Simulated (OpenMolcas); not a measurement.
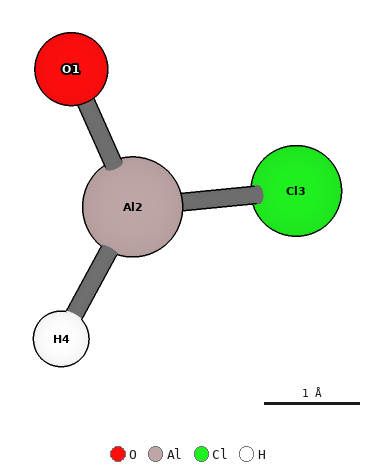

*The structure (ball-and-stick view, seen at a tilt; atoms are numbered from 1 in the order of the input). Sticks mark near contacts.*

Bond lengths as drawn: Al–Cl 2.05 Å, Al–H 1.62 Å and Al–O 1.74 Å.

## AlHClO: single-point calculation (part 1 of 2)

System: AlHClO, multiplicity 2, SMILES [O][AlH][Cl].
Method: CASPT2/ANO-RCC-VDZ, DKH2 (OpenMolcas 26.06).

The atoms were displaced at random from an optimised geometry.

The input:
```
&GATEWAY
COORD
4
angstrom
O        0.295456      -1.009213       1.374259
Al       0.101916       0.029538      -0.007640
Cl      -1.581130      -0.216553      -1.148399
H        1.215059       1.195964      -0.199724
BASIS
ANO-RCC-VDZ
GROUP
NoSym
RICD
&SEWARD
&RASSCF
FILEORB
$CurrDir/step2.RasOrb
SPIN
2
NACTEL
5 0 0
INACTIVE
17
RAS2
4
ORBLISTING
Nothing
&CASPT2
IPEA
0
IMAGINARY
0.2
```

Launched with:
```bash
export MOLCAS_MEM=1860
pymolcas step7.input > step7.log
```

Output:
```
--- Start Module: gateway ---

                                              &GATEWAY

                       available to each process: 1.9 GB of memory, 1 thread

++    Symmetry information:
      ---------------------

                    Character Table for C1

                             E
                    a        1  x, y, xy, Rz, z, xz, Ry, yz, Rx, I
--

++    Basis set information:
      ----------------------

      Basis set label: O.ANO-RCC...3S2P.

      Electronic valence basis set:
      ------------------
      Associated Effective Charge   8.000000 au
      Associated Actual Charge      8.000000 au
      Nuclear Model: Point charge

      Shell  nPrim  nBasis  Cartesian Spherical Contaminant
         s      14       3        X
         p       9       2        X

      Basis set label: AL.ANO-RCC...4S3P.

      Electronic valence basis set:
      ------------------
      Associated Effective Charge  13.000000 au
      Associated Actual Charge     13.000000 au
      Nuclear Model: Point charge

      Shell  nPrim  nBasis  Cartesian Spherical Contaminant
         s      17       4        X
         p      12       3        X

      Basis set label: CL.ANO-RCC...4S3P.

      Electronic valence basis set:
      ------------------
      Associated Effective Charge  17.000000 au
      Associated Actual Charge     17.000000 au
      Nuclear Model: Point charge

      Shell  nPrim  nBasis  Cartesian Spherical Contaminant
         s      17       4        X
         p      12       3        X

      Basis set label: H.ANO-RCC...2S.

      Electronic valence basis set:
      ------------------
      Associated Effective Charge   1.000000 au
      Associated Actual Charge      1.000000 au
      Nuclear Model: Point charge

      Shell  nPrim  nBasis  Cartesian Spherical Contaminant
         s       8       2        X
--

++    Molecular structure info:
      -------------------------

                    ************************************************
                    **** Cartesian Coordinates / bohr, angstrom ****
                    ************************************************

     Center  Label                x              y              z                     x              y              z
        1      O1               0.558331      -1.907136       2.596973              0.295456      -1.009213       1.374259
        2      AL2              0.192593       0.055819      -0.014438              0.101916       0.029538      -0.007640
        3      CL3             -2.987903      -0.409226      -2.170160             -1.581130      -0.216553      -1.148399
        4      H4               2.296129       2.260044      -0.377424              1.215059       1.195964      -0.199724

                    ***************************************
                    *    InterNuclear Distances / bohr    *
                    ***************************************

               1 O1            2 AL2           3 CL3           4 H4
    1 O1       0.000000
    2 AL2      3.287312        0.000000
    3 CL3      6.127403        3.870266        0.000000
    4 H4       5.406697        3.068425        6.185458        0.000000

                    *******************************************
                    *    InterNuclear Distances / angstrom    *
                    *******************************************

               1 O1            2 AL2           3 CL3           4 H4
    1 O1       0.000000
    2 AL2      1.739571        0.000000
    3 CL3      3.242482        2.048057        0.000000
    4 H4       2.861101        1.623741        3.273204        0.000000
--

            Nuclear Potential Energy            119.39891134 au

--- Stop Module: gateway /rc=_RC_ALL_IS_WELL_ ---

--- Start Module: seward ---

                                              &SEWARD

                       available to each process: 1.9 GB of memory, 1 thread

               SEWARD will generate:
                  Multipole Moment integrals up to order  2
                  Kinetic Energy integrals
                  Nuclear Attraction integrals (point charge)
                  One-Electron Hamiltonian integrals
                  Velocity integrals
                  Relativistic Douglas-Kroll-Hess integrals:
                    - Parametrization         : EXP
                    - DKH order of Hamiltonian: 2
                    - DKH order of Properties : 0
                         - multipole moment operators
                         - electric potential operators
                         - contact operators
                  Orbital angular momentum around ( -1.1151  -0.5197  -0.4448 )
                  Velocity quadrupole around ( -1.1151  -0.5197  -0.4448 )
                  Atomic mean-field integrals
                  RI decomposed two-electron repulsion integrals stored Cholesky style
                   - acCD auxiliary basis
                   - CD Threshold:   1.00E-04

                   Integrals are discarded if absolute value <: 1.00E-14
                   Integral cutoff threshold is set to       <: 1.00E-16

            Nuclear Potential Energy            119.39891134 au

      Basis set specifications :
      Symmetry species         a
      Basis functions           37

--- Stop Module: seward /rc=_RC_ALL_IS_WELL_ ---

--- Start Module: rasscf ---

                                              &RASSCF

                       available to each process: 1.9 GB of memory, 1 thread

      Header of the ONEINT file:
      --------------------------

      OrdInt status: non-squared

      Cartesian coordinates in angstrom:
      -----------------------------------------------------
      No.  Label        X            Y            Z
      -----------------------------------------------------
       1   O1         0.29545600  -1.00921300   1.37425900
       2   AL2        0.10191600   0.02953800  -0.00764000
       3   CL3       -1.58113000  -0.21655300  -1.14839900
       4   H4         1.21505900   1.19596400  -0.19972400
      -----------------------------------------------------
      Nuclear repulsion energy =  119.39891134

++    Wave function specifications:
      -----------------------------

      Number of closed shell electrons          34
      Number of electrons in active shells       5
      Max number of holes in RAS1 space          0
      Max nr of electrons in RAS3 space          0
      Number of inactive orbitals               17
      Number of active orbitals                  4
      Number of secondary orbitals              16
      Spin quantum number                      0.5
      State symmetry                             1
--

++    Orbital specifications:
      -----------------------

      Symmetry species                           1
                                                 a
      Frozen orbitals                            0
      Inactive orbitals                         17
      Active orbitals                            4
      RAS1 orbitals                              0
      RAS2 orbitals                              4
      RAS3 orbitals                              0
      Secondary orbitals                        16
      Deleted orbitals                           0
      Number of basis functions                 37
--

++    CI expansion specifications:
      ----------------------------

      Number of CSFs                            20
      Number of determinants                    24
      Number of root(s) required                 1
      Root chosen for geometry opt.              1
      CI root used                               1

      highest root included in the CI            1
      max. size of the explicit Hamiltonian     20
--

++    Optimization specifications:
      ----------------------------

      RASSCF algorithm: LK RI/DF
      Maximum number of macro iterations       200
      Maximum number of SX iterations          100
      Threshold for RASSCF energy            1.000E-08
      Threshold for max MO rotation          1.000E-01
      Threshold for max BLB element          1.000E-04
      Level shift parameter                  5.000E-01
      Make Quasi-Newton update
--

      The MO-coefficients are taken from the file:
      step2.RasOrb
      Title: RASSCF average (pseudo-natural) orbitals

      Total molecular charge    0.00

      ************************************************************************************************************************
      *                                            Wave function control section                                             *
      ************************************************************************************************************************

                                         RASSCF iterations: Energy and convergence statistics
                                         ----------------------------------------------------
```

Time and hardware: the OpenMolcas run behind this (4 atoms in its input) took 3.9 s of wall time on one thread of Arm Neoverse V1. The host was shared, so the time is rough.
